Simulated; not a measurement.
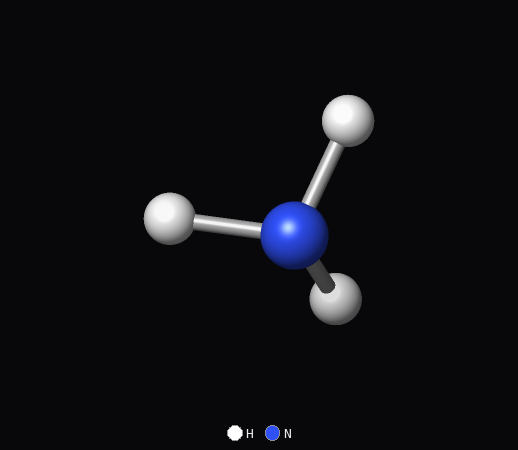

Every bond is drawn as one stick, whatever its order.

The geometry was computed by an optimisation with PBE0-D4/def2-TZVP.

What does the picture show?

It has 4 atoms: 1 nitrogen and 3 hydrogen (NH₃). This geometry has C3v symmetry. Coordination: 1 N trigonal pyramidal.

Cost: the PBE0-D4/def2-TZVP relaxation behind this (4 atoms in its input) took 0.65 s on 4 threads (processor not recorded). The program was a development build.
